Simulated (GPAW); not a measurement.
# Core-hole calculation of the N K edge in Ta2N (P-3m1), part 2 of 3

Aim: the near-edge shape at the N K edge of Ta2N (P-3m1), and what the core hole does to it.

GPAW 26.7.0; X-ray absorption from dipole matrix elements to empty bands, plane-wave PAW PBE.

So far. Step 2 (Ground state of the crystal): The mesh shows no gap, so the system is treated as a metal and the core electron is put at the Fermi level (neutral cell). Step 3 (Spectrum without a core hole, N atom 3): Main maxima below 24 eV (height): 1.9 eV (1.76), 5.6 eV (1.69), 9.8 eV (1.26) and 13.6 eV (0.85). A K edge sees empty p states; the first features are N p mixed into the empty d states of the Ta neighbours, and the broad ones above probably into the cations' higher empty bands.

## Step 5: Spectrum with XCH, N atom 3

The holes are 7.3 Å apart. In GPAW the data set carries the hole's charge, so charge=0 means a charged cell and charge=-1 a neutral one. The excited electron is kept in the cell, where it fills the lowest empty states and screens the hole. After the field has converged, empty bands are computed with the density fixed and the dipole matrix elements are summed.

File xas.py:

```python
import numpy as np
from ase import Atoms
from ase.parallel import parprint, paropen
from gpaw import GPAW, PW, FermiDirac, Mixer, MixerDif, setup_paths
from gpaw.test import gen
setup_paths.insert(0, '.')
gen('N', name='fch1s', xcname='PBE', corehole=(1, 0, 1), write_xml=True)
from gpaw.mpi import world
world.barrier()

atoms = Atoms('Ta16N8',
    cell=[[-4.66929226, 2.69581714, 4.869841],
     [4.66929226, -2.69581714, 4.869841],
     [3.11286151, 5.39163429, 4.869841]],
    scaled_positions=[[0.08568883, 0.91902217, 0.25],
     [0.58568883, 0.41902217, 0.25],
     [0.71068883, 0.04402217, 0.5],
     [0.21068883, 0.54402217, 0.5],
     [0.33568883, 0.16902217, 0.75],
     [0.83568883, 0.66902217, 0.75],
     [0.96068883, 0.29402217, 0],
     [0.46068883, 0.79402217, 0],
     [0.16431117, 0.33097783, 0.25],
     [0.66431117, 0.83097783, 0.25],
     [0.78931117, 0.45597783, 0.5],
     [0.28931117, 0.95597783, 0.5],
     [0.41431117, 0.58097783, 0.75],
     [0.91431117, 0.08097783, 0.75],
     [0.03931117, 0.70597783, 0],
     [0.53931117, 0.20597783, 0],
     [0, 0, 0],
     [0.5, 0.5, 0],
     [0.625, 0.125, 0.25],
     [0.125, 0.625, 0.25],
     [0.25, 0.25, 0.5],
     [0.75, 0.75, 0.5],
     [0.875, 0.375, 0.75],
     [0.375, 0.875, 0.75]],
    pbc=True)
atoms.calc = calc = GPAW(legacy_gpaw=True, mode=PW(500, force_complex_dtype=True), xc='PBE', setups={16: 'fch1s'},
    kpts={'size': (3, 3, 3), 'gamma': True}, occupations=FermiDirac(0.1),
    charge=-1, mixer=Mixer(0.1, 5, 50), maxiter=150,
    convergence={'density': 0.0001, 'eigenstates': 1e-6}, txt='scf.txt')
energy = atoms.get_potential_energy() + calc.get_reference_energy()
ef = calc.get_fermi_level()
out = dict(energy=energy, fermi=ef, forces=atoms.get_forces().tolist())
parprint(f'all-electron energy {energy:.4f} eV, Fermi level {ef:.4f} eV')
ev = np.array([[calc.get_eigenvalues(k, s) for k in range(len(calc.get_ibz_k_points()))] for s in range(calc.get_number_of_spins())])
out['homo'], out['lumo'], out['counts'] = ev[ev < ef].max(), ev[ev > ef].min(), sorted(set((ev < ef).sum((0, 2)).tolist()))
out['filled'] = (ev[:, 0] < ef).sum(1).tolist()

from ase.units import Ha
from gpaw.xas import dipole_matrix_elements
nb = int(calc.get_number_of_electrons() / 2) + 277
top, nb = nb, nb + 8 + nb // 12
nscf = calc.fixed_density(kpts={'size': (4, 4, 4), 'gamma': True}, nbands=nb,
    convergence={'bands': top, 'eigenstates': 5e-3}, maxiter=60, txt='nscf.txt')
cell = atoms.cell.array
ops = [cell.T @ U.T @ np.linalg.inv(cell.T) for U in nscf.wfs.kd.symmetry.op_scc]
E = np.arange(-6, 34, 0.1)
fwhm = np.interp(E, [4, 25], [0.9, 3.5])
Y, X, zero, highest = 0, 0, 1e9, 1e9
for spin in range(nscf.get_number_of_spins()):
    wfs = nscf.wfs
    mine = wfs.bd.get_slice()  # this rank's bands
    A = dipole_matrix_elements(wfs.setups[16])
    eps = np.zeros((wfs.kd.nibzkpts, nb))
    d = np.zeros((3, A.shape[1], wfs.kd.nibzkpts, nb), complex)
    for kpt in wfs.kpt_u:
        if kpt.s == spin and 16 in kpt.P_ani:
            eps[kpt.k, mine] = kpt.eps_n * Ha
            d[:, :, kpt.k, mine] = (kpt.weight * wfs.nspins / 2) ** 0.5 * np.inner(A, kpt.P_ani[16])
    world.sum(eps)
    world.sum(d)
    T = np.einsum('amkn,bmkn->abkn', d, d.conj()).real
    T = sum(np.einsum('ai,ijkn,bj->abkn', R, T, R) for R in ops) / len(ops)
    empty = eps > ef
    zero, highest = min(zero, eps[empty].min()), min(highest, eps[:, top - 1].min())
    lines = [(eps, T, empty)] if spin == 0 else lines + [(eps, T, empty)]
for eps, T, empty in lines:
    f = np.einsum('aakn->akn', T).reshape(3, -1)
    x = eps.ravel() - zero
    w = np.interp(x, E, fwhm) / 2.35482
    g = np.exp(-0.5 * ((E[:, None] - x) / w) ** 2) / (w * (2 * np.pi) ** 0.5)
    Y = Y + (f * empty.ravel()) @ g.T
    X = X + (f * ~empty.ravel()) @ g.T
out.update(E=E.round(2).tolist(), xas=Y.tolist(), xes=X.tolist(), zero=zero, valid=highest - zero, nk=len(eps), nb=nb)
for i in range(0, len(E), 10):
    parprint(f'{E[i]:7.2f}', *(f'{v:10.3e}' for v in Y[:, i]))
import json
with paropen('out.json', 'w') as f:
    json.dump(out, f)
```

Launch:

```
> OMP_NUM_THREADS=1 mpirun -n 4 gpaw python xas.py
```

Numbers of over 12 decimals in the logs are rounded to 6 here.

The log of the run:

```text
Input parameters:
  charge: -1
  convergence: {density: 0.0001,
                eigenstates: 1e-06}
  kpts: {gamma: True,
         size: (3, 3, 3)}
  maxiter: 150
  mixer: {backend: pulay,
          beta: 0.1,
          method: separate,
          nmaxold: 5,
          weight: 50}
  mode: {ecut: 500.0,
         force_complex_dtype: True,
         name: pw}
  occupations: {fixmagmom: False,
                name: fermi-dirac,
                width: 0.1}
  setups: {16: fch1s}
  xc: PBE

Initialize ...

[... PAW data sets ...]

Reference energy: -6798192.575830  # eV

Spin-paired calculation

[... convergence settings ...]
Symmetries present (total): 2
  [... symmetry matrices ...]

27 k-points: 3 x 3 x 3 Monkhorst-Pack grid
14 k-points in the irreducible part of the Brillouin zone
       k-points in crystal coordinates                weights
   0:     0.00000000    0.00000000    0.00000000          1/27
   1:     0.00000000    0.00000000    0.33333333          2/27
   2:     0.00000000    0.33333333   -0.33333333          2/27
   3:     0.00000000    0.33333333    0.00000000          2/27
   4:     0.00000000    0.33333333    0.33333333          2/27
   5:     0.33333333   -0.33333333   -0.33333333          2/27
   6:     0.33333333   -0.33333333    0.00000000          2/27
   7:     0.33333333   -0.33333333    0.33333333          2/27
   8:     0.33333333    0.00000000   -0.33333333          2/27
   9:     0.33333333    0.00000000    0.00000000          2/27
          ...
  13:     0.33333333    0.33333333    0.33333333          2/27

Wave functions: Plane wave expansion
  Cutoff energy: 500.000 eV
  Number of coefficients (min, max): 8278, 8317
  Pulay-stress correction: 0.000000 eV/Ang^3 (de/decut=0.000000)
  Using FFTW library
  Wavefunction extrapolation:
    Improved wavefunction reuse through dual PAW basis

Occupation numbers: Fermi-Dirac:
  width: 0.1000  # eV

Eigensolver
   Davidson(niter=2)

Densities:
  Coarse grid: 40*40*42 grid
  Fine grid: 80*80*84 grid
  Total Charge: 0.000000

Density mixing:
  Method: separate
  Backend: pulay
  Linear mixing parameter: 0.1
  old densities: 5
  Width of damping distribution: 1.1
  Damping of long wavelength oscillations: 50

[... Hamiltonian set-up ...]
Number of atoms: 24
Number of atomic orbitals: 240
Number of bands in calculation: 154
Number of valence electrons: 249
Bands to converge: occupied

... initialized

Initializing position-dependent things.

Density initialized from atomic densities
Creating initial wave functions:
  154 bands from LCAO basis set

                      Ta
                   N
                Ta   N       N
                  Ta      Ta

               Ta   TaTa    Ta

         Ta      Ta     Ta
              N      N
                   Ta      Ta
                N      N
            Ta      Ta
                      Ta

                N

Atomic positions and initial magnetic moments

Positions:
   0 Ta     4.669292   -0.898606    6.110243    ( 0.0000,  0.0000,  0.0000)
   1 Ta     0.000000    1.797211    6.110243    ( 0.0000,  0.0000,  0.0000)
   2 Ta    -1.556431    4.493029    6.110243    ( 0.0000,  0.0000,  0.0000)
   3 Ta     3.112862    1.797211    6.110243    ( 0.0000,  0.0000,  0.0000)
   4 Ta     1.556431    4.493029    6.110243    ( 0.0000,  0.0000,  0.0000)
   5 Ta     1.556431    4.493029   10.980084    ( 0.0000,  0.0000,  0.0000)
   6 Ta    -3.112861    1.797211    6.110243    ( 0.0000,  0.0000,  0.0000)
[...]
21 N      1.556431    2.695817    9.739682    ( 0.0000,  0.0000,  0.0000)
  22 N      0.000000    5.391634    9.739682    ( 0.0000,  0.0000,  0.0000)
  23 N      4.669292    2.695817    9.739682    ( 0.0000,  0.0000,  0.0000)

Unit cell:
           periodic     x           y           z      points  spacing
  1. axis:    yes   -4.669292    2.695817    4.869841    40     0.1563
  2. axis:    yes    4.669292   -2.695817    4.869841    40     0.1563
  3. axis:    yes    3.112862    5.391634    4.869841    42     0.1482

  Lengths:   7.265334   7.265334   7.904111
  Angles:   65.608311  65.608311  95.821936

Effective grid spacing dv^(1/3) = 0.1694

iter:   1  -281.115420
iter:   2  -261.350031   -0.36  -1.04
iter:   3  -255.656432   -0.53  -1.20
iter:   4  -253.672557   -0.78  -1.33
iter:   5  -253.378529   -1.41  -1.52
iter:   6  -253.501246   -1.80  -1.79
iter:   7  -253.446638c  -1.95  -2.07
iter:   8  -253.451662c  -2.96  -2.33
iter:   9  -253.445165c  -3.74  -2.70
iter:  10  -253.439042c  -3.25  -2.79
iter:  11  -253.436487c  -4.02  -3.02
iter:  12  -253.435904c  -4.69  -3.22
iter:  13  -253.435662c  -4.78  -3.42
iter:  14  -253.435621c  -5.30  -3.70
iter:  15  -253.435616c  -6.26c -3.86
iter:  16  -253.435619c  -6.35c -3.91
iter:  17  -253.435626c  -6.40c -4.03c

Converged after 17 iterations.

Dipole moment: (-0.000000, -0.000000, -0.000000) |e|*Ang

Energy contributions relative to reference atoms: (reference = -6798192.575830)

Kinetic:       +182.592819
Potential:     -203.053748
External:        +0.000000
XC:            -228.985975
Entropy (-ST):   -0.369139
Local:           -3.804152
SIC:             +0.000000
--------------------------
Free energy:   -253.620195
Extrapolated:  -253.435626

Showing only first 2 kpts
 Kpt  Band  Eigenvalues  Occupancy
  0   122     13.06347    1.93174
  0   123     13.17404    1.80708
  0   124     13.17505    1.80531
  0   125     13.41270    0.92545

  1   122     13.14854    1.84718
  1   123     13.27935    1.53137
  1   124     13.31269    1.40140
[...]
Fermi level: 13.39776

No gap
No difference between direct/indirect transitions

Forces in eV/Ang:
  0 Ta    0.01981    0.71860    0.59554
  1 Ta   -0.01280    0.07683    0.10473
  2 Ta    0.06040    0.02869    0.12116
  3 Ta    0.00534   -0.06666    0.12115
  4 Ta   -0.61237   -0.37653    0.59556
  5 Ta   -0.07295   -0.02734    0.10473
  6 Ta    0.71542   -0.41311    0.68118
[...]
21 N     0.04332    0.07502    0.00000
 22 N     0.03573   -0.03669   -0.00502
 23 N    -0.04964    0.01260    0.00502
Scalar-relativistic atomic PBE calculation for N (Nitrogen, Z=7)
Core hole in 1s state (1s occupation: 1.0)
300 radial gridpoints.
|------------------------------------------------|
|------------------------------------------------|
[... the atom generator's iteration count ...]

Energy contributions:
-------------------------
Kinetic:      +38.893141
XC:            -4.740592
Potential:    -73.160590
-------------------------
Total:        -39.008042

state      eigenvalue         ekin         rmax
-----------------------------------------------
1s^1.0 :   -16.784323    23.680985        0.144
2s^2.0 :    -1.344151     3.188451        0.910
2p^3.0 :    -0.921356     2.945085        0.787
-----------------------------------------------
(units: Bohr and Hartree)

Generating PAW setup
Kinetic energy of the core from tauc = 23.696066
Cutoffs:
rc(s)=1.140
rc(p)=1.000
rc(d)=1.090
rc(vbar)=1.120
rc(comp)=1.090
rc(nct)=1.140

Kinetic energy of the core states: 23.680985
Charge: 1.0
Core electrons: 1.0
Valence electrons: 5.0
Pseudo-core charge: 0.003697
Shape function alpha=8.417
Pseudo-electron charge 4.916039
state    eigenvalue         norm
--------------------------------
2s(2) :    -1.344151     1.101188
*s    :    -0.344151
2p(3) :    -0.921356     0.903322
*p    :     0.078644
*d    :     0.000000
--------------------------------

Diagonalizing with gridspacing h=0.050

state   all-electron     PAW
-------------------------------
2s:      -1.344151    -1.345632
2p:      -0.921356    -0.925433
*d:                   -0.065555
*f:                   -0.013847
-------------------------------
all-electron energy -6798446.0115 eV, Fermi level 13.3978 eV
[...]
31.00  8.912e-05  8.892e-05  7.618e-05
  32.00  7.360e-05  7.325e-05  8.796e-05
  33.00  6.377e-05  6.352e-05  9.555e-05
```

Run time: 13 min. Hardware: 4 MPI ranks of Intel Xeon 6975P-C (Granite Rapids), shared host; peak memory 1.5 GiB; 53 min of CPU time.

The N K spectrum, N atom 3, excited-electron core hole (neutral cell) (energy from the lowest empty level; intensity scaled to a mean of 1 over the first 20 eV; polarised curves are means over the symmetry-equivalent atoms):

```
E (eV)  isotropic  ε ⊥ c  ε ∥ c
  -2.0       0.00   0.00   0.00
  -0.5       0.18   0.21   0.12
   1.0       2.51   2.56   2.41
   2.5       1.40   1.30   1.62
   4.0       1.26   1.19   1.41
   5.5       1.61   1.90   1.03
   7.0       0.84   0.77   0.99
   8.5       0.88   0.77   1.11
  10.0       1.06   1.07   1.06
  11.5       0.65   0.72   0.51
  13.0       0.74   0.89   0.45
  14.5       0.61   0.59   0.66
  16.0       0.55   0.48   0.67
  17.5       0.49   0.44   0.58
  19.0       0.40   0.37   0.46
  20.5       0.48   0.41   0.61
  22.0       0.57   0.48   0.76
  23.5       0.63   0.58   0.74
  25.0       0.66   0.67   0.64
  26.5       0.70   0.80   0.51
  28.0       0.75   0.91   0.42
  29.5       0.75   0.89   0.46
  31.0       0.68   0.72   0.62
```

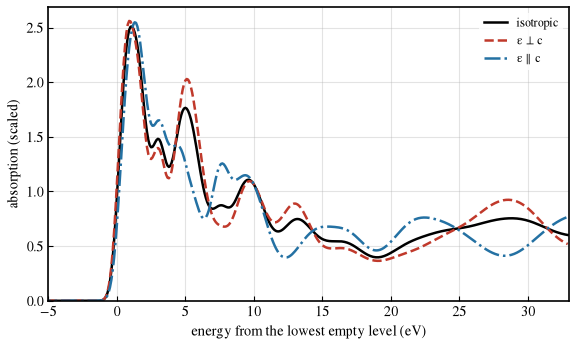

The N K edge, N atom 3, excited-electron core hole (neutral cell): main maxima at 1.1, 3.0 and 5.0 eV.

Main maxima below 24 eV (height): 1.1 eV (2.51), 3.0 eV (1.48), 5.0 eV (1.77), 9.6 eV (1.11) and 13.2 eV (0.75). 

The total-energy difference is 406.73 eV. One term is added: -7.82 eV, since the hole is spin-paired here and a spin-polarised one costs that much less in the free atom (computed apart). The photon energy is then 398.91 eV. The functional leaves an error of a few eV in such absolute values.

## Step 6: Cell without a hole, the energy reference

The cell and mesh change for the next run, so it gets a reference energy of its own.

File scf.py:

```python
import numpy as np
from ase import Atoms
from ase.parallel import parprint, paropen
from gpaw import GPAW, PW, FermiDirac, Mixer, MixerDif, setup_paths
from gpaw.test import gen
setup_paths.insert(0, '.')
gen('N', name='nch1s', xcname='PBE', corehole=(1, 0, 0), write_xml=True)
from gpaw.mpi import world
world.barrier()

atoms = Atoms('Ta2N',
    cell=[[1.55643075, -2.69581714, 0],
     [-1.55643075, -2.69581714, 0],
     [0, 0, -4.869841]],
    scaled_positions=[[0.66666667, 0.66666667, 0.745289],
     [0.33333333, 0.33333333, 0.254711],
     [0, 0, 0]],
    pbc=True)
atoms.calc = calc = GPAW(legacy_gpaw=True, mode=PW(500, force_complex_dtype=True), xc='PBE', setups={2: 'nch1s'},
    kpts={'size': (6, 6, 4), 'gamma': True}, occupations=FermiDirac(0.1),
    charge=0, mixer=Mixer(0.1, 5, 50), maxiter=150,
    convergence={'density': 0.0001, 'eigenstates': 1e-6}, txt='scf.txt')
energy = atoms.get_potential_energy() + calc.get_reference_energy()
ef = calc.get_fermi_level()
out = dict(energy=energy, fermi=ef, forces=atoms.get_forces().tolist())
parprint(f'all-electron energy {energy:.4f} eV, Fermi level {ef:.4f} eV')
ev = np.array([[calc.get_eigenvalues(k, s) for k in range(len(calc.get_ibz_k_points()))] for s in range(calc.get_number_of_spins())])
out['homo'], out['lumo'], out['counts'] = ev[ev < ef].max(), ev[ev > ef].min(), sorted(set((ev < ef).sum((0, 2)).tolist()))
out['filled'] = (ev[:, 0] < ef).sum(1).tolist()
import json
with paropen('out.json', 'w') as f:
    json.dump(out, f)
```

Launch:

```
> OMP_NUM_THREADS=1 mpirun -n 4 gpaw python scf.py
```

The log of the run:

```text
Input parameters:
  convergence: {density: 0.0001,
                eigenstates: 1e-06}
  kpts: {gamma: True,
         size: (6, 6, 4)}
  maxiter: 150
  mixer: {backend: pulay,
          beta: 0.1,
          method: separate,
          nmaxold: 5,
          weight: 50}
  mode: {ecut: 500.0,
         force_complex_dtype: True,
         name: pw}
  occupations: {fixmagmom: False,
                name: fermi-dirac,
[...]
2s(2) :    -0.682897     1.073459
*s    :     0.317103
2p(3) :    -0.260504     0.953429
*p    :     0.739496
*d    :     0.000000
--------------------------------

Diagonalizing with gridspacing h=0.050

state   all-electron     PAW
-------------------------------
2s:      -0.682897    -0.683965
2p:      -0.260504    -0.262602
*d:                    0.047814
*f:                    0.075943
-------------------------------
all-electron energy -849856.5953 eV, Fermi level 13.4348 eV
[key lines of the parts left out:]
Converged after 15 iterations.
Dipole moment: (0.000000, -0.000000, 0.000000) |e|*Ang
Free energy:    -30.012607
Fermi level: 13.43478
```

Wall time 7.7 s (4 MPI ranks); peak memory 0.19 GiB.

(Continued in part 3 of 3.)

[Banner, clock and machine lines of the logs are left out without a mark of their own.]

[Logs are printed without paths, hosts, clocks, repeated set-up lines and the standing remarks that a program may print on its own settings, such as how far it seeks lower states.]

[Hosts, paths, dates, database ids (printed as entryN), source tags and the programs' standing remarks are cut or masked in the printed files.]

[Lists of maxima count a maximum above −3 eV only where it reaches 4 % of the highest in the window and stands out from its surroundings by 2 % of it (1.5 % where it reaches 55 %); shoulders and weaker maxima are passed over, and of the rest the first, up to two pre-edge ones and the few strongest are named.]
